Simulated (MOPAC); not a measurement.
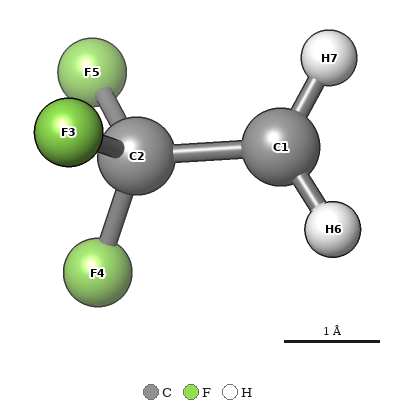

**Figure 1.** The structure as given in the input (ball-and-stick view, seen at a tilt; atoms are numbered from 1 in the order of the input). Bond lengths as drawn: C–C 1.54 Å, C–F 1.36 Å and C–H 1.08 Å.

Property calculation, with input and output: C$_{2}$H$_{2}$F$_{3}$ (part 1 of 2)

System: C$_{2}$H$_{2}$F$_{3}$, multiplicity 2, SMILES [CH2]C(F)(F)F.
Method: MNDOD, unrestricted, COSMO solvent dmso (MOPAC 23.2.5).

The geometry was optimised with MNDOD.

**Input (calc.mop)**
```
MNDOD 1SCF DOUBLET EPS=46.8 VECTORS PI SPIN BONDS AUX(PRECISION=6) THREADS=1
MNDOD properties

C      0.000000 1     0.000000 1     0.000000 1
C      1.537445 1     0.000000 1     0.000000 1
F      2.064807 1     1.255456 1     0.000000 1
F      2.077512 1    -0.622928 1    -1.082799 1
F      2.076983 1    -0.622561 1     1.083041 1
H     -0.535623 1     0.047839 1    -0.937150 1
H     -0.536239 1    -0.026710 1     0.937636 1
```

Run on 1 thread of Arm Neoverse N1, 54 GiB of memory available, shared host.

Launched with:
```bash
mopac calc.mop
```

**Output**
```
MOPAC v23.2.5
MNDOD CALCULATION RESULTS

 *  MNDOD      - The MNDOD Hamiltonian to be used
 *  DOUBLET    - SPIN STATE DEFINED AS A DOUBLET
 *  EPS=46.8   - USE COSMO IMPLICIT SOLVATION MODEL
 *  1SCF       - DO 1 SCF AND THEN STOP
 *  THREADS=1  - MULTI-THREADING NOT USED
 *  AUX        - OUTPUT AUXILIARY INFORMATION
 *  VECTORS    - FINAL EIGENVECTORS TO BE PRINTED
 *  SPIN       - FINAL UHF SPIN MATRIX TO BE PRINTED
 *  BONDS      - FINAL BOND-ORDER MATRIX TO BE PRINTED
 *  PI         - BONDS MATRIX, SPLIT INTO SIGMA-PI-DELL COMPONENTS, TO BE PRINTED
MNDOD 1SCF DOUBLET EPS=46.8 VECTORS PI SPIN BONDS AUX(PRECISION=6) THREADS=1
 MNDOD properties

   ATOM   CHEMICAL          X               Y               Z
  NUMBER   SYMBOL      (ANGSTROMS)     (ANGSTROMS)     (ANGSTROMS)

     1       C          0.00000000  *   0.00000000  *   0.00000000  *
     2       C          1.53744500  *   0.00000000  *   0.00000000  *
     3       F          2.06480700  *   1.25545600  *   0.00000000  *
     4       F          2.07751200  *  -0.62292800  *  -1.08279900  *
     5       F          2.07698300  *  -0.62256100  *   1.08304100  *
     6       H         -0.53562300  *   0.04783900  *  -0.93715000  *
     7       H         -0.53623900  *  -0.02671000  *   0.93763600  *

          CARTESIAN COORDINATES

    NO.       ATOM           X           Y           Z

     1         C          0.0000      0.0000      0.0000
     2         C          1.5374      0.0000      0.0000
     3         F          2.0648      1.2555      0.0000
     4         F          2.0775     -0.6229     -1.0828
     5         F          2.0770     -0.6226      1.0830
     6         H         -0.5356      0.0478     -0.9372
     7         H         -0.5362     -0.0267      0.9376

           Empirical Formula: C2 H2 F3  =     7 atoms

      MOLECULAR POINT GROUP   :   Cs

 DOUBLET STATE CALCULATION

          UHF CALCULATION, NO. OF ALPHA ELECTRONS =   16
                           NO. OF BETA  ELECTRONS =   15

 -------------------------------------------------------------------------------
 MNDOD 1SCF DOUBLET EPS=46.8 VECTORS PI SPIN BONDS AUX(PRECISION=6) THREADS=1
 MNDOD properties

     1SCF WAS SPECIFIED, SO BFGS WAS NOT USED
     SCF FIELD WAS ACHIEVED

                              MNDOD CALCULATION

          FINAL HEAT OF FORMATION =       -135.13901 KCAL/MOL =    -565.42163 KJ/MOL
          VAN DER WAALS AREA      =         99.08 SQUARE ANGSTROMS

          DIELECTRIC ENERGY       =         -0.18929 EV
          COSMO AREA              =         99.08 SQUARE ANGSTROMS
          COSMO VOLUME            =         82.73 CUBIC ANGSTROMS

          IONIZATION POTENTIAL    =         10.902571 EV
          ALPHA SOMO LUMO (EV)    =        -10.903  2.136
          BETA  SOMO LUMO (EV)    =        -14.151  0.129
          NO. OF ALPHA ELECTRONS  =         16
          NO. OF BETA  ELECTRONS  =         15
          MOLECULAR WEIGHT        =         83.0330         POINT GROUP:  Cs

          MOLECULAR DIMENSIONS (Angstroms)

            Atom       Atom       Distance
            H     6    F     5     3.36991
            H     7    F     4     3.22450
            F     4    F     3     1.84164

          SCF CALCULATIONS        =          2

          WALL-CLOCK TIME         =      0.016 SECONDS
          COMPUTATION TIME        =      0.015 SECONDS

   ATOM   CHEMICAL          X               Y               Z
  NUMBER   SYMBOL      (ANGSTROMS)     (ANGSTROMS)     (ANGSTROMS)

     1       C          0.00000000  *   0.00000000  *   0.00000000  *
     2       C          1.53744500  *   0.00000000  *   0.00000000  *
     3       F          2.06480700  *   1.25545600  *   0.00000000  *
     4       F          2.07751200  *  -0.62292800  *  -1.08279900  *
     5       F          2.07698300  *  -0.62256100  *   1.08304100  *
     6       H         -0.53562300  *   0.04783900  *  -0.93715000  *
     7       H         -0.53623900  *  -0.02671000  *   0.93763600  *

                             CARTESIAN COORDINATES

   1    C        0.000000000     0.000000000     0.000000000
   2    C        1.537445000     0.000000000     0.000000000
   3    F        2.064807000     1.255456000     0.000000000
   4    F        2.077512000    -0.622928000    -1.082799000
   5    F        2.076983000    -0.622561000     1.083041000
   6    H       -0.535623000     0.047839000    -0.937150000
   7    H       -0.536239000    -0.026710000     0.937636000

           Empirical Formula: C2 H2 F3  =     7 atoms

      MOLECULAR POINT GROUP   :   Cs

          ALPHA EIGENVECTORS

   Root No.       8         9        10        11        12        13        14        15

                 6 a'      3 a"      7 a'      4 a"      5 a"      8 a'      6 a"      9 a'

               -18.984   -16.569   -16.537   -16.227   -16.035   -16.031   -15.129   -14.327

  S   C    1    0.1728    0.0005   -0.0032    0.0000   -0.0001    0.0000   -0.0002    0.0381
  Px  C    1   -0.3733   -0.0003    0.0009    0.0000   -0.0001    0.0017   -0.0011    0.5003
  Py  C    1    0.0013    0.0053   -0.0430    0.0001   -0.0013    0.0036   -0.0276   -0.0056
  Pz  C    1    0.0002   -0.1284   -0.0020   -0.0046    0.0361   -0.0015    0.6967    0.0015
  S   C    2   -0.1267   -0.0002    0.0014    0.0000   -0.0001    0.0008   -0.0003    0.1427
  Px  C    2    0.4237    0.0001   -0.0002   -0.0000    0.0000   -0.0000    0.0008   -0.3341
  Py  C    2    0.0008    0.0009   -0.0286   -0.0002    0.0002   -0.0923    0.0013   -0.0005
  Pz  C    2    0.0003   -0.0183   -0.0012    0.0006   -0.0958    0.0001   -0.0316   -0.0002
  S   F    3   -0.0330   -0.0005    0.0135    0.0001   -0.0000    0.0446   -0.0001    0.0039
  Px  F    3    0.3534   -0.0282    0.6622    0.0003   -0.0005   -0.2417   -0.0090    0.4276
  Py  F    3   -0.2414    0.0083   -0.1779    0.0004   -0.0004    0.5178   -0.0013    0.0373
  Pz  F    3    0.0002    0.4310    0.0185    0.5733    0.5875   -0.0001   -0.0134    0.0002
  S   F    4   -0.0353   -0.0090   -0.0076    0.0001   -0.0393   -0.0225   -0.0013    0.0051
  Px  F    4    0.3449   -0.5432   -0.3609   -0.0028    0.1881    0.1174   -0.1652    0.4250
  Py  F    4    0.1260   -0.2912    0.2662    0.5006   -0.0237    0.5620    0.0242   -0.0162
  Pz  F    4    0.2135   -0.0345   -0.2703   -0.2932    0.5329   -0.0251    0.0172   -0.0313
  S   F    5   -0.0356    0.0095   -0.0067   -0.0002    0.0394   -0.0225    0.0013    0.0052
  Px  F    5    0.3440    0.5723   -0.3102    0.0026   -0.1884    0.1166    0.1712    0.4256
  Py  F    5    0.1261    0.2663    0.2911   -0.4991    0.0229    0.5633   -0.0237   -0.0163
  Pz  F    5   -0.2137   -0.0589    0.2672   -0.2925    0.5328    0.0262    0.0185    0.0320
  S   H    6    0.2097    0.0820    0.0001    0.0036   -0.0260    0.0003   -0.4762   -0.1849
  S   H    7    0.2100   -0.0819   -0.0003   -0.0036    0.0262   -0.0020    0.4769   -0.1829

   Root No.      16        17        18        19        20        21        22

                10 a'     11 a'      7 a"     12 a'     13 a'      8 a"     14 a'

               -10.903     2.136     3.122     3.448     3.516     4.248     4.283

  S   C    1   -0.0050    0.3629    0.0002    0.0003   -0.0022    0.0261   -0.4409
  Px  C    1    0.0064    0.5849   -0.0029    0.0539    0.2144   -0.0253    0.4122
  Py  C    1    0.9880    0.0009   -0.0131   -0.1034    0.0269   -0.0239   -0.0102
  Pz  C    1    0.0393    0.0008    0.3233   -0.0042    0.0041    0.6110    0.0366
  S   C    2    0.0020   -0.5213   -0.0013    0.1069    0.3669    0.0059   -0.1048
  Px  C    2   -0.0026    0.3783   -0.0042    0.1714    0.6227    0.0061   -0.1209
  Py  C    2    0.0362    0.0055   -0.0260    0.7858   -0.2186    0.0174    0.0060
  Pz  C    2    0.0015    0.0011    0.6910    0.0311   -0.0052   -0.4342   -0.0246
  S   F    3   -0.0198    0.0515    0.0065   -0.2064   -0.0792   -0.0050    0.0254
  Px  F    3    0.0856   -0.1020   -0.0069    0.2054   -0.0188    0.0042   -0.0055
  Py  F    3    0.0752   -0.1219   -0.0134    0.4290    0.2135    0.0106   -0.0631
  Pz  F    3   -0.0012   -0.0002   -0.1147   -0.0049    0.0008    0.0641    0.0037
  S   F    4    0.0101    0.0533    0.1307    0.0543   -0.1530   -0.0773    0.0223
  Px  F    4   -0.0433   -0.1065   -0.1577   -0.0945    0.0698    0.0843   -0.0021
  Py  F    4   -0.0030    0.0613    0.1841   -0.0466   -0.1542   -0.1056    0.0271
  Pz  F    4    0.0463    0.1077    0.1976    0.1328   -0.3268   -0.1141    0.0536
  S   F    5    0.0088    0.0529   -0.1351    0.0426   -0.1511    0.0782    0.0309
  Px  F    5   -0.0375   -0.1060    0.1645   -0.0807    0.0676   -0.0877   -0.0116
  Py  F    5   -0.0067    0.0607   -0.1817   -0.0627   -0.1515    0.1017    0.0388
  Pz  F    5   -0.0425   -0.1071    0.2088   -0.1152    0.3241   -0.1162   -0.0666
  S   H    6    0.0031   -0.1105    0.2876    0.0218    0.0936    0.3887    0.5691
  S   H    7    0.0029   -0.1118   -0.2900    0.0219    0.0887   -0.4535    0.5180

           BETA EIGENVECTORS

   Root No.       8         9        10        11        12        13        14        15

                 6 a'      3 a"      7 a'      4 a"      8 a'      5 a"      6 a"      9 a'

               -18.828   -16.563   -16.527   -16.219   -16.022   -16.021   -14.845   -14.151

  S   C    1    0.1947    0.0004   -0.0026    0.0000    0.0004   -0.0002   -0.0002    0.0344
  Px  C    1   -0.3533    0.0002   -0.0035    0.0000   -0.0015    0.0004   -0.0007    0.4723
  Py  C    1    0.0021    0.0041   -0.0232    0.0001    0.0018   -0.0012   -0.0264   -0.0047
  Pz  C    1    0.0003   -0.1019   -0.0009   -0.0019    0.0030    0.0233    0.6647    0.0012
  S   C    2   -0.1340    0.0001   -0.0012   -0.0000   -0.0012    0.0003   -0.0002    0.1640
  Px  C    2    0.4055   -0.0001    0.0022   -0.0000    0.0011   -0.0002    0.0006   -0.3654
  Py  C    2   -0.0018    0.0009   -0.0307   -0.0001   -0.0939    0.0160    0.0011   -0.0044
  Pz  C    2    0.0004   -0.0184   -0.0012    0.0013   -0.0161   -0.0955   -0.0270    0.0000
  S   F    3   -0.0263   -0.0005    0.0139    0.0001    0.0452   -0.0077   -0.0000    0.0038
  Px  F    3    0.3612   -0.0267    0.6658   -0.0002   -0.2319    0.0389   -0.0076    0.4288
  Py  F    3   -0.2250    0.0081   -0.1818    0.0007    0.5085   -0.0862   -0.0017    0.0441
  Pz  F    3    0.0002    0.4214    0.0174    0.5768    0.0980    0.5827   -0.0164   -0.0003
  S   F    4   -0.0300   -0.0087   -0.0076    0.0002   -0.0290   -0.0353    0.0001    0.0037
  Px  F    4    0.3521   -0.5521   -0.3655   -0.0015    0.1393    0.1616   -0.1407    0.4201
  Py  F    4    0.1174   -0.2878    0.2596    0.5004    0.5520   -0.1247    0.0266   -0.0134
  Pz  F    4    0.2038   -0.0416   -0.2666   -0.2904    0.0617    0.5304    0.0234   -0.0375
  S   F    5   -0.0304    0.0092   -0.0067   -0.0003   -0.0157    0.0429   -0.0003    0.0036
  Px  F    5    0.3512    0.5807   -0.3170    0.0017    0.0780   -0.1984    0.1460    0.4200
  Py  F    5    0.1176    0.2649    0.2824   -0.4986    0.5639   -0.0646   -0.0262   -0.0138
  Pz  F    5   -0.2039   -0.0643    0.2631   -0.2898    0.1174    0.5208    0.0251    0.0377
  S   H    6    0.2378    0.0702    0.0022    0.0020   -0.0016   -0.0194   -0.5061   -0.1923
  S   H    7    0.2382   -0.0705    0.0023   -0.0020    0.0032    0.0189    0.5065   -0.1907

   Root No.      16        17        18        19        20        21        22

                10 a'     11 a'      7 a"     12 a'     13 a'      8 a"     14 a'

                 0.129     2.720     3.134     3.581     3.592     4.564     4.964
```
